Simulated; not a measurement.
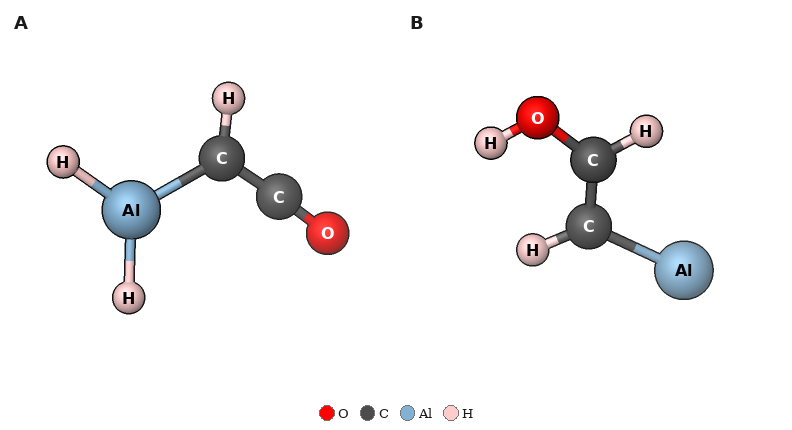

2 stationary structures of one formula. Geometries: PBE0-D4/def2-TZVP. Electronic energies: RHF-CCSD(T) (frozen core)/def2-TZVPP, without zero-point energy. No frequency run is at hand to confirm each as a minimum. Each is one conformer, not always the lowest.

Which is lowest in energy, and by how much?

A is lowest (Cs); B lies 0.625 eV above it (Cs).

Give E(B) − E(A) in eV at these levels too: B3LYP-D4/def2-TZVPP; ωB97M-V/def2-TZVPP; PBE-D4/def2-TZVPP; RHF-CCSD(T) (frozen core)/def2-TZVPP; PBE0-D4/def2-TZVPP; PBE0-D4/def2-TZVP; r2SCAN-D4/def2-TZVPP.

```tsv
level	E(B) − E(A) (eV)
B3LYP-D4/def2-TZVPP	+0.720
ωB97M-V/def2-TZVPP	+0.655
PBE-D4/def2-TZVPP	+0.687
RHF-CCSD(T) (frozen core)/def2-TZVPP	+0.625
PBE0-D4/def2-TZVPP	+0.632
PBE0-D4/def2-TZVP	+0.675
r2SCAN-D4/def2-TZVPP	+0.924
```

Run times: 14 timed runs behind this (inputs of 7 atoms) took 1.6 to 30 s of wall time each (median 3.6 s), on 2 threads of Arm Neoverse V2. The hosts were shared, and the program was a development build.
